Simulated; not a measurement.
# Relaxation around Se on the N site in BN

Se on the N site in BN, a crystal with space group F4̄3m: charge state −1, in a supercell of 128 atoms whose total spin moment was set to 2 μB. The atoms were relaxed with r²SCAN.

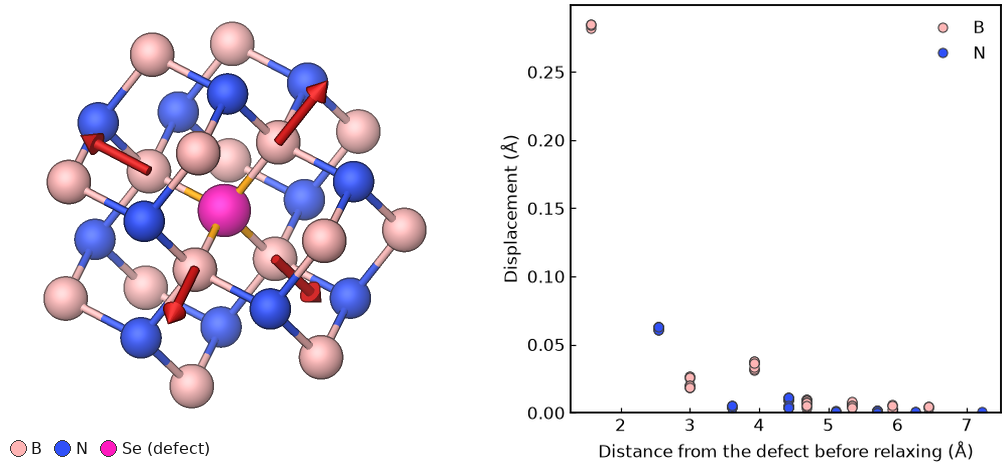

Left: the surroundings of the defect before relaxing, with arrows 5 times as long as the displacements. Right: how far each other atom moves.

The nearest neighbours of the Se atom are four B. Their distance from it grows from 1.56 to 1.85 Å on average. The largest displacement of another atom is 0.29 Å; beyond 5.1 Å, half the shortest distance between a defect and its periodic image, no atom moves by more than 0.01 Å.

Measured cost: 9.5 min on 4 threads of Arm Neoverse V1, shared host (relaxation of atoms, r2SCAN, spin-polarised, B64SeN63, 128 atoms, charge -1, k-mesh 1×1×1, cutoff 500 eV).
